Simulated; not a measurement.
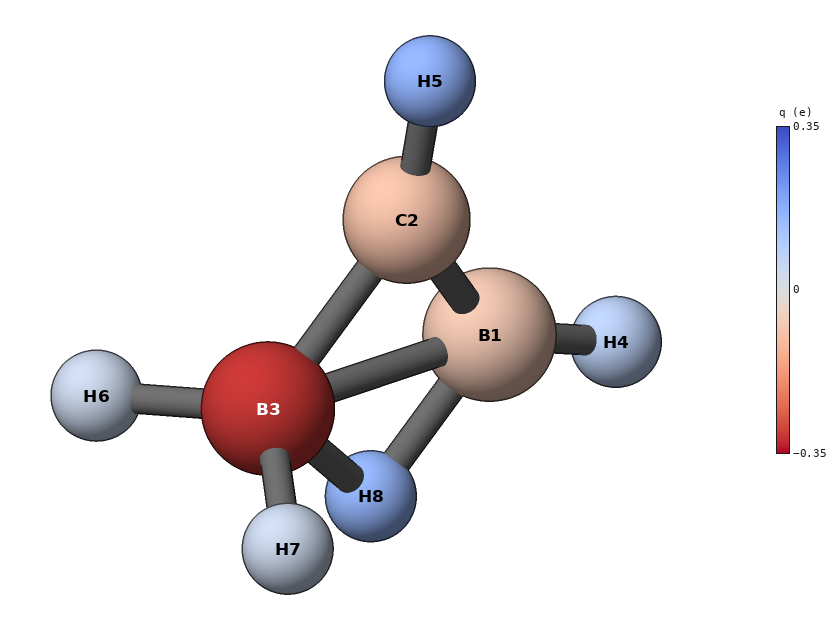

Atoms are coloured by their Mulliken charges. State: neutral, doublet. Computed geometry: PBE0-D4/def2-TZVP optimisation. No frequency run is at hand to confirm it as a minimum. Method: UKS PBE0-D4/def2-TZVP.

**Which atom carries the highest charge (most positive or least negative)?**

H5 (0.16 e).

**And the lowest?**

B3 (−0.31 e).

Give the Mulliken charges atom by atom.

| atom | value (e) |
| --- | --- |
| B1 | −0.07 |
| C2 | −0.09 |
| B3 | −0.31 |
| H4 | 0.08 |
| H5 | 0.16 |
| H6 | 0.04 |
| H7 | 0.04 |
| H8 | 0.15 |

Mulliken values depend strongly on the basis set and can even reverse the polarity of a bond.

The PBE0-D4/def2-TZVP run behind this (8 atoms in its input) took 22 s of wall time on 2 threads of Arm Neoverse V2. The host was shared, so the time is rough. The program was a development build.
